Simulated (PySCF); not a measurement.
The calculation's input:

```
{"job": {"kind": "nmr", "xc": "PBE0", "basis": "pcSseg-1"}, "charge": 0, "multiplicity": 1}
Si     2.472842    -0.225339     0.022183
C      0.585272    -0.090571    -0.002604
C     -0.123065     1.097188     0.155085
C     -1.507167     1.073152     0.122086
C     -2.146590    -0.140865    -0.070639
C     -1.359057    -1.273542    -0.220248
N     -0.040781    -1.251092    -0.186947
H      2.925161    -0.755355    -1.262764
H      3.018786     1.120336     0.232465
H      2.868900    -1.106490     1.119190
H      0.411767     2.024135     0.302389
H     -2.077812     1.983590     0.244454
H     -3.223520    -0.206892    -0.103598
H     -1.805413    -2.248729    -0.373217
```

Command:

```sh
OMP_NUM_THREADS=1 python probes_run.py task.json out
```

Geometry: GFN2-xTB.

These are results of PBE0/pcSseg-1, SCF density, gas phase, non-relativistic in PySCF 2.14.0, not measurements.

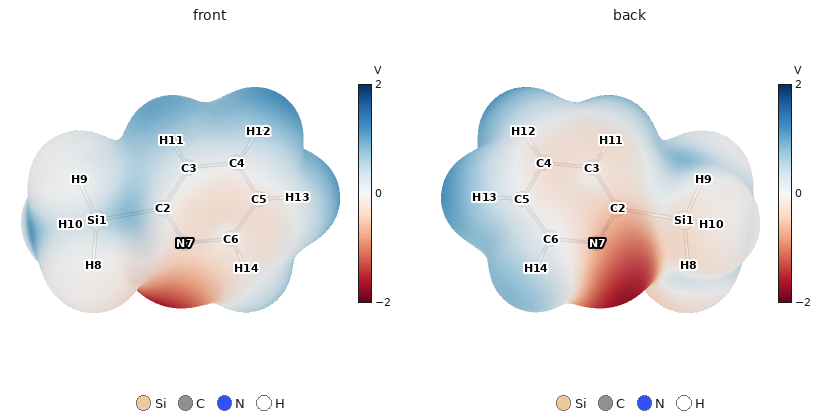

C$_{5}$H$_{7}$NSi (SMILES [SiH3]c1ccccn1). The electrostatic potential painted on the density surface at 0.002 e/bohr³, seen from the front and from behind; the colour scale runs from red (negative) to blue (positive).

Describe the electrostatic potential map.

The most negative region (about −1.7 V) lies over N7, the most positive (about +1.2 V) over Si1, H12 and H13. N7 is a likely acceptor of a hydrogen bond.

Timing: the PBE0/pcSseg-1 NMR shielding run behind this (14 atoms in its input) took 19 s of wall time on one thread of Arm Neoverse V2, with a peak memory of 0.73 GiB. The host was shared with other jobs.
